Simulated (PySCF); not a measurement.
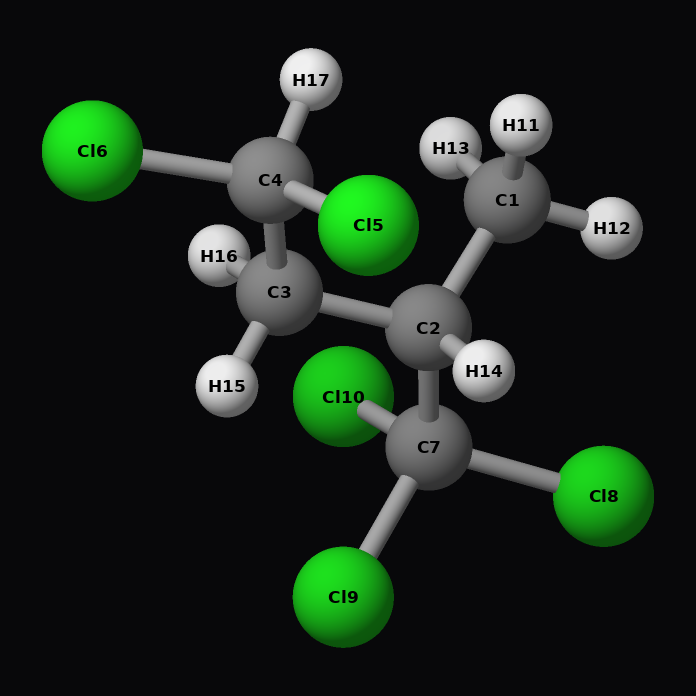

The atoms are numbered. The computed structure is the end point of a PBE0-D3(BJ)/def2-SVP optimisation. No frequency run is at hand to confirm it as a minimum.

**What is the geometry at C3?**

C3 has 4 neighbours (C2 at 1.53, C4 at 1.51, H15 at 1.10, H16 at 1.10 Å); the arrangement is tetrahedral.

**Describe the coordination of atom 2.**

C2 has 4 neighbours (C1 at 1.52, C3 at 1.53, C7 at 1.54, H14 at 1.10 Å); the arrangement is tetrahedral.

**What is the geometry at C7?**

C7 has 4 neighbours (C2 at 1.54, Cl8 at 1.78, Cl9 at 1.78, Cl10 at 1.78 Å); the arrangement is tetrahedral.

**Describe the coordination of atom 1.**

C1 has 4 neighbours (C2 at 1.52, H11 at 1.10, H12 at 1.10, H13 at 1.10 Å); the arrangement is tetrahedral.

**What is the dihedral angle C1–C2–C7–Cl8?**

58° in size, that is gauche.

The PBE0-D3(BJ)/def2-SVP geometry optimisation behind this (17 atoms in its input) took 1.8 min on one thread of Arm Neoverse V2, with a peak memory of 0.92 GiB. The host was shared, so the time is rough.
